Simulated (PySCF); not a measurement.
# C4H9ClO3Si (SMILES COCC(=O)O[SiH2]CCl): what the fields show

```yaml
atoms:
  - { symbol: C, position_ang: [-2.7979, -0.2685, 1.0458] }
  - { symbol: O, position_ang: [-2.7419, -0.2267, -0.3653] }
  - { symbol: C, position_ang: [-1.5706, -0.7557, -0.9109] }
  - { symbol: C, position_ang: [-0.3179, 0.0696, -0.6693] }
  - { symbol: O, position_ang: [-0.2465, 1.0829, -0.0338] }
  - { symbol: O, position_ang: [0.7416, -0.4853, -1.2555] }
  - { symbol: Si, position_ang: [2.3000, 0.0348, -1.0330] }
  - { symbol: C, position_ang: [2.6838, 0.0364, 0.8395] }
  - { symbol: Cl, position_ang: [2.2449, -1.5627, 1.5072] }
  - { symbol: H, position_ang: [-2.0339, 0.3680, 1.4982] }
  - { symbol: H, position_ang: [-3.7845, 0.1009, 1.3170] }
  - { symbol: H, position_ang: [-2.6771, -1.2959, 1.4113] }
  - { symbol: H, position_ang: [-1.7296, -0.8177, -1.9918] }
  - { symbol: H, position_ang: [-1.3694, -1.7735, -0.5353] }
  - { symbol: H, position_ang: [2.4774, 1.3821, -1.5600] }
  - { symbol: H, position_ang: [2.9808, -1.0447, -1.7264] }
  - { symbol: H, position_ang: [3.7354, 0.1903, 1.0651] }
  - { symbol: H, position_ang: [2.0967, 0.7720, 1.3854] }
```

Geometry: GFN2-xTB.

Level of theory: PBE0/pcSseg-1, SCF density, gas phase, non-relativistic in PySCF 2.14.0.

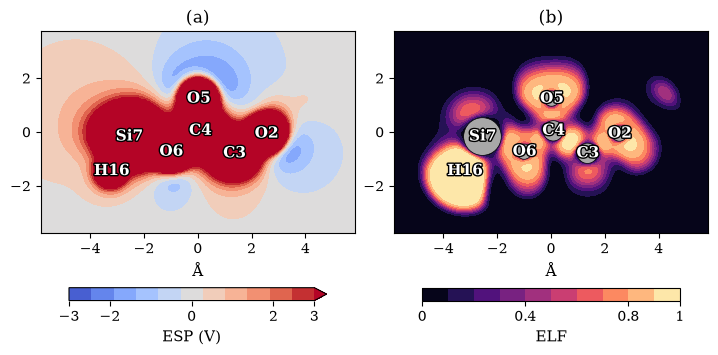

Figure 1. (a) molecular electrostatic potential; (b) electron localisation function on the plane of atoms O2, C3 and C4. Grey discs cover the atomic cores in the ELF map.

Q: Read the bonding off the picture.

A: Atoms in the plane: O, C, Si and H.
C–O (1.20 Å): the ELF peaks at about 0.85 between the atoms (a multiple bond).
C–C (1.52 Å): the ELF peaks at about 0.95 between the atoms, as expected for localised, covalent bonding.
Si–O (1.66 Å): the ELF peaks at about 0.90 between the atoms; a polar covalent bond.
C–O (1.33 Å): the ELF peaks at about 0.85 between the atoms: a polar covalent bond.
The ELF also peaks beside O6, O2 and O5, away from the bonds: lone-pair regions.
In this plane, outside the dense part of the molecule, the potential is most negative (−1.8 V) near O5.

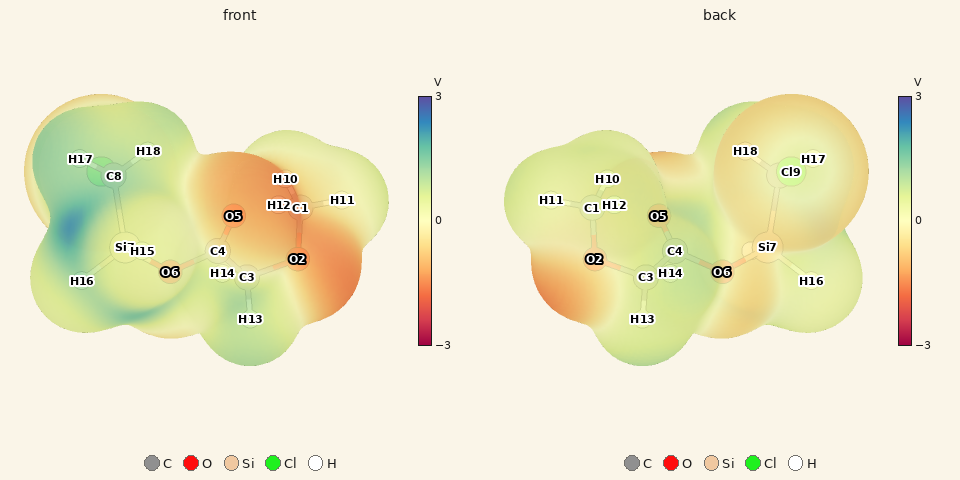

Figure 2. The electrostatic potential painted on the density surface at 0.002 e/bohr³, seen from the front and from behind; red is negative and blue positive.

Q: Which sites attract a positive test charge, and which a negative one?

A: A positive charge is drawn to the negative regions and a negative charge to the positive ones. The most negative region (about −1.5 V, or −35 kcal/mol for a unit charge) lies over O2 and O5, the most positive (about +2.0 V, or +46 kcal/mol for a unit charge) over Si7. Cl9 shows a σ-hole: about +0.3 V at the tip opposite its bond, against about −0.4 V, or −9 kcal/mol for a unit charge on its flanks.

Q: How polar is the molecule by this calculation?

A: Its dipole moment is 1.77 D.

Time and hardware: the PBE0/pcSseg-1 NMR shielding run behind this (18 atoms in its input) took 36 s of wall time on one thread of Intel Xeon 6975P-C, with a peak memory of 0.92 GiB. The host was shared with other jobs, which can slow a run.
